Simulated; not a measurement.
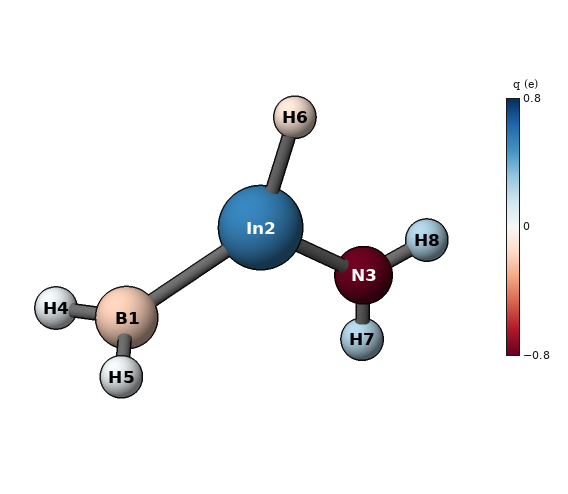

Atoms are coloured by their Mulliken charges. The geometry was computed by an optimisation with PBE0-D4/def2-TZVP. No frequency run is at hand to confirm it as a minimum. Properties computed with RKS PBE0-D4/def2-TZVP, core potentials on In.

Q: Which atom carries the highest charge (most positive or least negative)?

A: In2 (0.53 e).

Q: And the lowest?

A: N3 (−0.79 e).

List the Mulliken charges.

| atom | value (e) |
| --- | --- |
| B1 | −0.19 |
| In2 | 0.53 |
| N3 | −0.79 |
| H4 | 0.04 |
| H5 | 0.04 |
| H6 | −0.11 |
| H7 | 0.23 |
| H8 | 0.24 |

Mulliken values depend strongly on the basis set and can even reverse the polarity of a bond.

Timing: the PBE0-D4/def2-TZVP relaxation behind this (8 atoms in its input) needed 43 s of wall time on 2 threads of Arm Neoverse V1. The host was shared, and the program was a development build.
